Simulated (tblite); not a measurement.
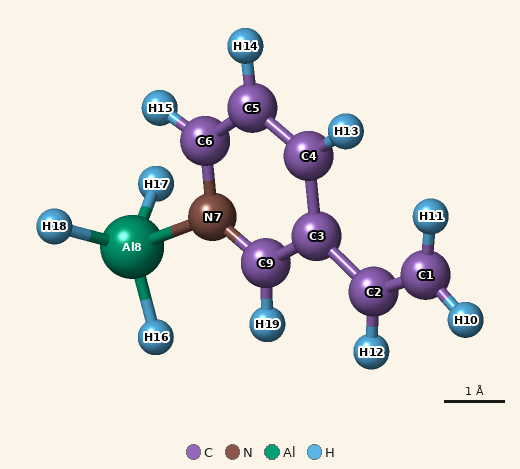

**Figure 1.** The input geometry (ball-and-stick view, seen at a tilt; atoms are numbered from 1 in the order of the input). Sticks mark near contacts. Bond lengths as drawn: Al–H 1.57 to 1.58 Å, Al–N 1.99 Å, C–C 1.33 to 1.46 Å, C–H 1.08 Å and C–N 1.32 Å.

## Frequency calculation, with input and output: C₇H₁₀AlN

C₇H₁₀AlN, computed with GFN2-xTB harmonic vibrations, gas phase (tblite 0.8.0).

It belongs to a series of runs on one base structure; here: H on C replaced by vinyl.

Input file:
```
{"job": {"kind": "ir", "xc": "GFN2-xTB", "basis": "xTB"}, "charge": 0, "multiplicity": 1}
C      3.357338    -1.009733     0.024817
C      2.059577    -1.266844     0.135585
C      0.975493    -0.303625    -0.007420
C      1.162804     1.054318    -0.280583
C      0.065857     1.892068    -0.396218
C     -1.198273     1.355576    -0.235436
N     -1.381903     0.070725     0.023377
Al    -3.308137    -0.359496     0.287685
C     -0.344809    -0.736868     0.134454
H      4.089966    -1.788269     0.145808
H      3.745051    -0.028363    -0.188323
H      1.733921    -2.275588     0.352431
H      2.158164     1.453095    -0.397921
H      0.192592     2.942825    -0.604188
H     -2.109919     1.935919    -0.305637
H     -3.191874    -1.902709     0.567465
H     -3.847825     0.129240    -1.111387
H     -3.577988     0.615980     1.499740
H     -0.589838    -1.769000     0.348289
```

The first line tells a small driver script what to run in tblite; the rest is the geometry in Å.

Run on 1 CPU thread, shared host.

Launch command:
```bash
OMP_NUM_THREADS=1 python <driver script> task.json out
```

The program's output:
```
mode    cm-1     km/mol
  1      18.1      0.47
  2      54.4      1.84
  3      81.5      2.41
  4     109.8      0.11
  5     186.8      0.28
  6     238.7      0.67
  7     267.2      0.03
  8     361.0      0.12
  9     397.4      8.61
 10     429.0      5.61
 11     451.1      7.36
 12     454.9     18.11
 13     549.6      0.19
 14     628.2      0.82
 15     642.5      0.90
 16     691.0      6.46
 17     753.1    605.70
 18     768.9    292.43
 19     777.4    641.53
 20     795.8     12.20
 21     821.7     32.15
 22     896.3      1.17
 23     899.6      4.75
 24     906.4      7.81
 25     924.5      0.14
 26    1000.6     28.74
 27    1009.9     21.71
 28    1026.9      2.37
 29    1100.2      5.46
 30    1136.3     12.62
 31    1177.9      4.01
 32    1219.0      1.62
 33    1255.6      1.11
 34    1298.5      4.54
 35    1328.8     12.00
 36    1395.6      9.94
 37    1414.6      7.64
 38    1449.2     10.26
 39    1566.7     27.67
 40    1574.2     24.59
 41    1623.4    435.15
 42    1638.4    188.85
 43    1655.3    297.90
 44    1672.2      2.13
 45    3039.3      2.13
 46    3057.7      1.26
 47    3067.0     16.81
 48    3098.3      5.31
 49    3107.9      9.67
 50    3116.0     14.25
 51    3140.9     23.55
```

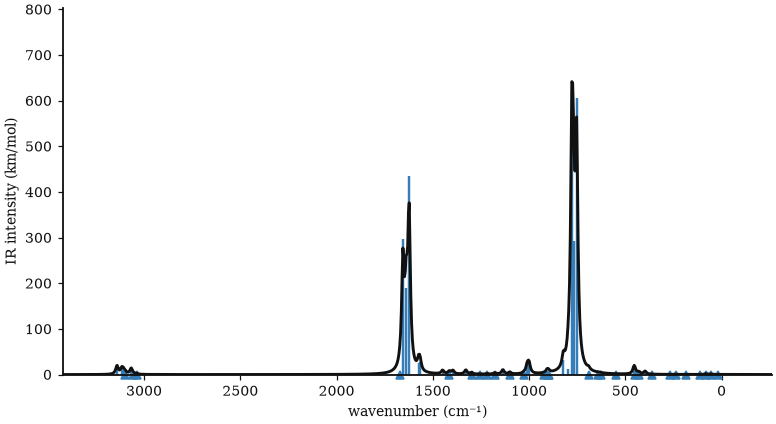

**Figure 2.** Harmonic infrared spectrum, unscaled: sticks (degenerate modes added up, dark ones marked on the axis) with a Lorentzian envelope of 16 cm⁻¹ full width, scaled to the tallest stick. 51 modes from 18 to 3141 cm⁻¹, none imaginary. The strongest line is at 777 cm⁻¹ (642 km/mol).

Key numbers:

```csv
quantity,value
outcome,converged
total energy,−655.1020 eV
zero-point energy,86.1680 kcal/mol
wall time,0.62 s
peak memory,0.18 GiB
```

Hardware: one thread of Arm Neoverse V2. The machine was shared with other jobs.
